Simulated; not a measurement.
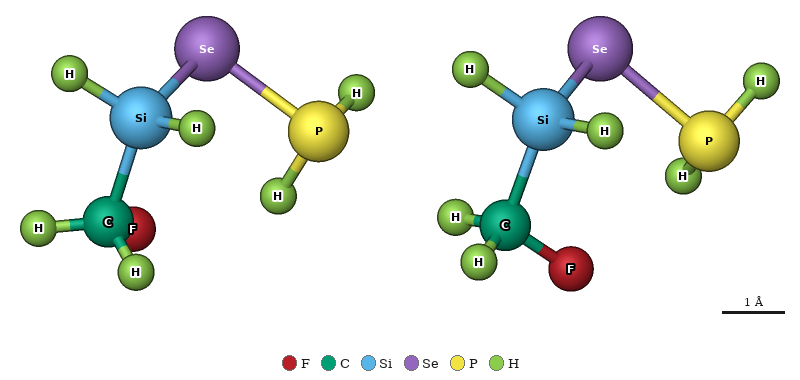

Two geometries of CH6FPSeSi, drawn at one scale. One is the start of a relaxation, the other its converged end. Style: ball-and-stick. Shown at a tilt.

Level of theory: RKS PBE-D4/def2-SVP. Settings: no spin polarisation; force threshold 0.015 eV/Å; at most 40 steps.

**Which one is relaxed?**

The right one is the relaxed one. The run was meant to prepare an end point of a later path (torsion) calculation, from a guessed geometry; whether the relaxed structure still is that end point isn't judged here. The F atom moves most after the best rigid fit: 1.19 Å. By element the largest moves are F 1.19 Å, H 1.00 Å, P 0.40 Å, C 0.13 Å, Se 0.13 Å, Si 0.08 Å. Near-neighbour distances that change, for instance: H–Si 1.407 → 1.503 Å, C–F 1.313 → 1.397 Å, P–Se 2.252 → 2.320 Å, Se–Si 2.352 → 2.296 Å. Bond angles that change, for instance: Se–P–H 91.5° → 97.0°, Se–Si–H 109.8° → 106.6°, C–Si–Se 107.1° → 109.4°. Among other motions, groups turn about C–Si by about 55°, P–Se by about 30°. The energy falls by 0.635 eV in 13 accepted moves (16 points after the start). The largest force component goes from 2.8 to 0.015 eV/Å. The line search rejected the trial steps at points 10, 12, 14 of the run, counted from 0.

The PBE-D4/def2-SVP relaxation behind this (11 atoms in its input) took 25 s of wall time on 2 threads of Intel Xeon 6975P-C (Granite Rapids), with a peak memory of 0.2 GiB. The command was `dft run input.yaml --threads 2 --pin off --max-ram 3072MiB --backend cpu --events-out ev --progress --plain --runs-dir out`. The host was shared, and the program was a development build.
